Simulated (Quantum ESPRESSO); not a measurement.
# 1T-HfSSe, 2 layers, AA stacking: a series in the field along the normal, part 2 of 4

Aim: how the results for 1T-HfSSe, 2 layers, AA stacking change with the field along the normal.

Quantum ESPRESSO 7.5; plane-wave DFT, PBE, GBRV ultrasoft pseudopotentials.

So far. Step 2 (Relaxing cell and ions of the reference):  The last row is no step: it is a fresh SCF in the final cell with a new plane-wave basis, -1 meV from the row before.

**3. SCF with pw.x, 0 V/Å**

The self-consistent run of this member.

Level of this step: plane-wave DFT, PBE, GBRV ultrasoft pseudopotentials (Quantum ESPRESSO 7.5).

Contents of m0.scf.in:

```
&control
  prefix = 'm0.scf'
  outdir = './out'
  pseudo_dir = './pseudo'
  calculation = 'scf'
  tprnfor = .true.
  tefield = .true.
  dipfield = .true.
/
&system
  ibrav = 0
  nat = 6
  ntyp = 3
  ecutwfc = 40
  ecutrho = 200
  occupations = 'smearing'
  smearing = 'fd'
  degauss = 0.002
  edir = 3
  emaxpos = 0.97
  eopreg = 0.04
  eamp = 0.0
  nbnd = 30
/
&electrons
  conv_thr = 1e-09
  mixing_beta = 0.4
  electron_maxstep = 120
  mixing_mode = 'plain'
/
ATOMIC_SPECIES
  Se  78.9710  se_pbe_v1.uspp.F.UPF
  Hf  178.4900  hf_pbe_v1.uspp.F.UPF
  S   32.0600  s_pbe_v1.4.uspp.F.UPF
CELL_PARAMETERS angstrom
  3.67319908400000 0.00000000000000 0.00000000000000
  -1.83659954200000 3.18108372000000 0.00000000000000
  0.00000000000000 0.00000000000000 26.92424315000000
ATOMIC_POSITIONS crystal
  Se  0.666666666700 0.333333333300 0.332755529400
  Hf  0.000000000000 0.000000000000 0.393443680900
  S   0.333333333300 0.666666666700 0.445374224300
  Se  0.666666666700 0.333333333300 0.554768557900
  Hf  0.000000000000 0.000000000000 0.615318601200
  S   0.333333333300 0.666666666700 0.667353731900
K_POINTS automatic
  12 12 1 0 0 0
```

Command:

```
> OMP_NUM_THREADS=1 mpirun -n 4 pw.x -nk 4 -in m0.scf.in > m0.scf.out
```

The program printed:

```text
[banner, memory and clock lines left out]
Program PWSCF v.7.5 starts
[citation notice left out]

[...]
bravais-lattice index     =            0
     lattice parameter (alat)  =       6.9413  a.u.
     unit-cell volume          =    2123.0473 (a.u.)^3
     number of atoms/cell      =            6
     number of atomic types    =            3
     number of electrons       =        48.00
     number of Kohn-Sham states=           30
     kinetic-energy cutoff     =      40.0000  Ry
     charge density cutoff     =     200.0000  Ry
     scf convergence threshold =      1.0E-09
     mixing beta               =       0.4000
     number of iterations used =            8  plain     mixing
     Exchange-correlation=  SLA  PW   PBX  PBC
                           (   1   4   3   4   0   0   0)

[...]
PseudoPot. # 1 for Se read from file:
     ./pseudo/se_pbe_v1.uspp.F.UPF
     Pseudo is Ultrasoft + core correction, Zval =  6.0
     Generated by new atomic code, or converted to UPF format
     Using radial grid of  877 points,  6 beta functions with:
                l(1) =   0
                l(2) =   0
                l(3) =   1
                l(4) =   1
                l(5) =   2
                l(6) =   2
     Q(r) pseudized with  8 coefficients,  rinner =    1.300   1.300   1.300
                                                       1.300   1.300

     PseudoPot. # 2 for Hf read from file:
     ./pseudo/hf_pbe_v1.uspp.F.UPF
     Pseudo is Ultrasoft + core correction, Zval = 12.0
     Generated by new atomic code, or converted to UPF format
     Using radial grid of  921 points,  8 beta functions with:
                l(1) =   0
                l(2) =   0
                l(3) =   0
                l(4) =   1
                l(5) =   1
                l(6) =   2
                l(7) =   2
                l(8) =   3
     Q(r) pseudized with  6 coefficients,  rinner =    1.200   1.200   1.200
                                                       1.200   1.200   1.200
                                                       1.200

     PseudoPot. # 3 for S  read from file:
     ./pseudo/s_pbe_v1.4.uspp.F.UPF
     Pseudo is Ultrasoft + core correction, Zval =  6.0
     Generated by new atomic code, or converted to UPF format
     Using radial grid of  907 points,  6 beta functions with:
                l(1) =   0
                l(2) =   0
                l(3) =   1
                l(4) =   1
                l(5) =   2
                l(6) =   2
     Q(r) pseudized with  8 coefficients,  rinner =    1.300   1.300   1.300
                                                       1.300   1.300

     atomic species   valence    mass     pseudopotential
     Se                6.00    78.97100     Se( 1.00)
     Hf               12.00   178.49000     Hf( 1.00)
     S                 6.00    32.06000     S ( 1.00)

     No symmetry found

[...]
number of k points=    74  Fermi-Dirac smearing, width (Ry)=  0.0020
[...]
Dense  grid:   101533 G-vectors     FFT dimensions: (  32,  32, 240)

     Smooth grid:    72277 G-vectors     FFT dimensions: (  27,  27, 216)

     Check: negative core charge=   -0.000014

     Initial potential from superposition of free atoms

     starting charge      43.9998, renormalised to      48.0000

     negative rho (up, down):  2.332E-01 0.000E+00

     Adding external electric field

     Computed dipole along edir(3) :
        Dipole                0.4791 Ry au,          1.2178 Debye
        Dipole field          0.0028 Ry au,

        Potential amp.       -0.2770 Ry
        Total length         48.8443 bohr

     Starting wfcs are   42 randomized atomic wfcs

     per-process dynamical memory:   155.1 Mb

     Self-consistent Calculation

     iteration #  1     ecut=    40.00 Ry     beta= 0.40
     Davidson diagonalization with overlap
     ethr =  1.00E-02,  avg # of iterations =  4.5

     negative rho (up, down):  2.251E-01 0.000E+00

     Adding external electric field

     Computed dipole along edir(3) :
        Dipole               -0.4006 Ry au,         -1.0182 Debye
        Dipole field         -0.0024 Ry au,

        Potential amp.        0.2316 Ry
        Total length         48.8443 bohr

     total energy              =    -453.81277453 Ry
     estimated scf accuracy    <       2.16409491 Ry

     iteration #  2     ecut=    40.00 Ry     beta= 0.40
[...]
negative rho (up, down):  2.241E-01 0.000E+00

[...]
Dipole                1.3466 Ry au,          3.4226 Debye
[...]
total energy              =    -453.72077427 Ry
     estimated scf accuracy    <       0.88882152 Ry

     iteration #  3     ecut=    40.00 Ry     beta= 0.40
[...]
negative rho (up, down):  2.233E-01 0.000E+00

[...]
Dipole               -0.2767 Ry au,         -0.7034 Debye
[...]
total energy              =    -450.53587768 Ry
     estimated scf accuracy    <     146.62193337 Ry

     iteration #  4     ecut=    40.00 Ry     beta= 0.40
[...]
negative rho (up, down):  2.233E-01 0.000E+00

[...]
Dipole               -0.4668 Ry au,         -1.1865 Debye
[...]
total energy              =    -453.94095172 Ry
     estimated scf accuracy    <       1.09846321 Ry

     iteration #  5     ecut=    40.00 Ry     beta= 0.40
[...]
negative rho (up, down):  2.239E-01 0.000E+00

[...]
Dipole               -0.3500 Ry au,         -0.8896 Debye
[...]
total energy              =    -453.97593134 Ry
     estimated scf accuracy    <       0.30670567 Ry

     iteration #  6     ecut=    40.00 Ry     beta= 0.40
[...]
negative rho (up, down):  2.246E-01 0.000E+00

[...]
Dipole               -0.2941 Ry au,         -0.7475 Debye
[...]
total energy              =    -453.97940870 Ry
     estimated scf accuracy    <       0.21734541 Ry

[...]
iteration # 19     ecut=    40.00 Ry     beta= 0.40
[...]
negative rho (up, down):  2.272E-01 0.000E+00

[...]
Dipole               -0.0000 Ry au,         -0.0001 Debye
[...]
total energy              =    -453.97329246 Ry
     estimated scf accuracy    <       0.00000046 Ry

     iteration # 20     ecut=    40.00 Ry     beta= 0.40
[...]
negative rho (up, down):  2.272E-01 0.000E+00

[...]
Dipole               -0.0000 Ry au,         -0.0001 Debye
[...]
total energy              =    -453.97329280 Ry
     estimated scf accuracy    <       0.00000008 Ry

     iteration # 21     ecut=    40.00 Ry     beta= 0.40
[...]
negative rho (up, down):  2.272E-01 0.000E+00

[...]
Dipole               -0.0002 Ry au,         -0.0005 Debye
[...]
total energy              =    -453.97329282 Ry
     estimated scf accuracy    <       0.00000001 Ry

     iteration # 22     ecut=    40.00 Ry     beta= 0.40
[...]
negative rho (up, down):  2.272E-01 0.000E+00

[...]
Dipole               -0.0001 Ry au,         -0.0002 Debye
[...]
End of self-consistent calculation

          k = 0.0000 0.0000 0.0000 (  8965 PWs)   bands (ev):

   -62.1177 -62.1172 -30.7687 -30.7679 -30.6813 -30.6813 -30.6805 -30.6805
   -13.1304 -12.9718 -11.9225 -11.7013  -4.5912  -3.9557  -2.6203  -2.6203
    -2.5799  -2.5799  -1.4556  -0.4314   0.2005   0.2005   0.2891   0.2891
     1.8842   1.8842   1.9074   1.9074   2.4227   2.5964

          k = 0.0000 0.0962 0.0000 (  8972 PWs)   bands (ev):

   -62.1174 -62.1168 -30.7663 -30.7655 -30.6929 -30.6921 -30.6838 -30.6831
   -13.0549 -12.8969 -11.9145 -11.7023  -4.5015  -3.8837  -2.8535  -2.7462
    -2.5899  -2.5454  -1.2149  -0.4763  -0.3265  -0.2104  -0.0301   0.0711
     1.9045   1.9300   2.1523   2.1763   2.5973   2.8420

[...]
the Fermi energy is     0.6252 ev

!    total energy              =    -453.97329282 Ry
     estimated scf accuracy    <          8.6E-10 Ry
     smearing contrib. (-TS)   =      -0.00000001 Ry
     internal energy E=F+TS    =    -453.97329282 Ry

     The total energy is F=E-TS. E is the sum of the following terms:
     one-electron contribution =   -2112.86240579 Ry
     hartree contribution      =    1059.35452480 Ry
     xc contribution           =    -227.85967784 Ry
     ewald contribution        =     827.39426601 Ry
     electric field correction =       0.00000000 Ry

     convergence has been achieved in  22 iterations

     negative rho (up, down):  2.272E-01 0.000E+00

     Forces acting on atoms (cartesian axes, Ry/au):

     atom    1 type  1   force =    -0.00000000    0.00000005   -0.00347330
     atom    2 type  2   force =    -0.00000001    0.00000000   -0.00287806
     atom    3 type  3   force =    -0.00000003   -0.00000003   -0.00083415
     atom    4 type  1   force =     0.00000001   -0.00000002    0.00117408
     atom    5 type  2   force =    -0.00000001    0.00000006    0.00272422
     atom    6 type  3   force =     0.00000004   -0.00000006    0.00328721

     Total force =     0.006376     Total SCF correction =     0.000105

[...]
```

Wall time 4.7 min (4 MPI ranks of Arm Neoverse V1, shared host); peak memory 1.3 GiB; 19 min of CPU time.

Numbers from this step:

- free energy: -6176.6213 eV
- Fermi energy: 0.6252 eV
- dipole along the normal: -4.16e-5 e·Å
- valence top, on the run's zero: 0.2891 eV
- conduction bottom, on the run's zero: 0.9821 eV
- gap by band count: 0.6930 eV

**4. Potential by pp.x, 0 V/Å**

plot_num = 11 writes the bare and Hartree potential, from which vacuum levels or, in a crystal, the mean potential are read.

Contents of m0.pot.in:

```
&inputpp
  prefix = 'm0.scf'
  outdir = './out'
  filplot = 'm0.pot.dat'
  plot_num = 11
/
```

Command:

```
> OMP_NUM_THREADS=1 mpirun -n 4 pp.x -in m0.pot.in > m0.pot.out
```

The program printed:

```text
[banner, memory and clock lines left out]
Program POST-PROC v.7.5 starts

          URL

     ./out/m0.scf.save/

     IMPORTANT: XC functional enforced from input :
     Exchange-correlation= PBE
                           (   1   4   3   4   0   0   0)
     Any further DFT definition will be discarded
     Please, verify this is what you really want

     Check: negative core charge=   -0.000014

     negative rho (up, down):  2.272E-01 0.000E+00

     Adding external electric field

     Computed dipole along edir(3) :
        Dipole               -0.0001 Ry au,         -0.0002 Debye
        Dipole field         -0.0000 Ry au,

        Potential amp.        0.0000 Ry
        Total length         48.8443 bohr

     Calling punch_plot, plot_num =  11

     Adding external electric field

     Computed dipole along edir(3) :
        Dipole               -0.0001 Ry au,         -0.0002 Debye
        Dipole field         -0.0000 Ry au,

        Potential amp.        0.0000 Ry
        Total length         48.8443 bohr

     Writing data to file  m0.pot.dat
     Message from routine chdens:
     namelist plot not found or invalid, exiting
```

Run time: 1.5 s. Hardware: 4 MPI ranks; peak memory 0.2 GiB.

Numbers from this step:

| Quantity | Value |
| --- | --- |
| slope of the potential above | 1.88e-5 eV/Å |
| upper vacuum line continued to the top atoms, over the valence top | 5.738 eV |
| slope of the potential below | -2.37e-5 eV/Å |
| lower vacuum line continued to the bottom atoms, over the valence top | 5.737 eV |
| vacuum level at the upper face over the valence top of the mesh | 5.738 eV |
| vacuum level at the lower face over the valence top of the mesh | 5.737 eV |

The potential energy, planar mean oscillates, so the rows of the table below give means over windows of 2 Å about each position, cut where the curve ends. Its maxima inside the range that stand out by 2 % of the span (Å: eV): 9.8: -4.46, 13.5: 4.81, 15.7: -4.56. Its minima: 9.0: -11.9, 11.9: -9.89, 14.9: -11.9, 17.8: -9.76.

Electrostatic potential energy of an electron, with the sawtooth; zero at the highest filled level of the SCF mesh. Potential energy, planar mean against z; means over each step:

| z (Å) | potential energy, planar mean (eV) |
| --- | --- |
| 0 | 5.74 |
| 2 | 5.74 |
| 4 | 5.74 |
| 6 | 5.72 |
| 8 | 0.176 |
| 10 | -6.30 |
| 12 | -5.02 |
| 14 | -0.326 |
| 16 | -6.27 |
| 18 | -4.81 |
| 20 | 5.49 |
| 22 | 5.74 |
| 24 | 5.74 |
| 26 | 5.74 |

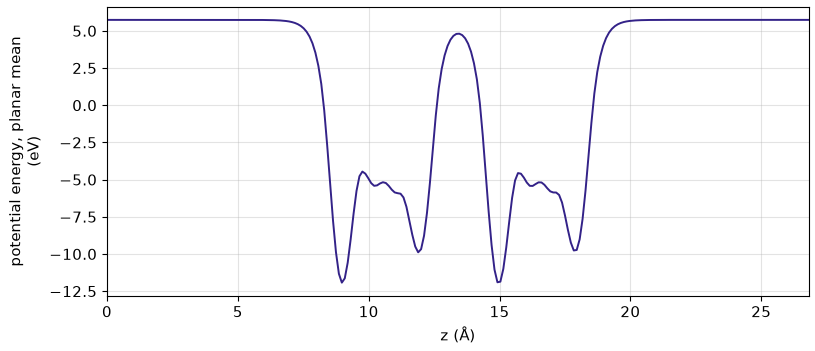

Potential energy, planar mean against z.

(Part 2 of 4 ends here.)

[Logs are printed without paths, hosts, clocks, repeated set-up lines and the standing remarks that a program may print on its own settings, such as how far it seeks lower states.]

[Hosts, paths, dates, database ids (printed as entryN), source tags and the programs' standing remarks are cut or masked in the printed files.]

[Maps of the electrostatic potential energy from the unnamed code leave out the sawtooth potential of an applied field or a dipole correction, so their vacuum need not be flat; planar profiles and work functions include it.]
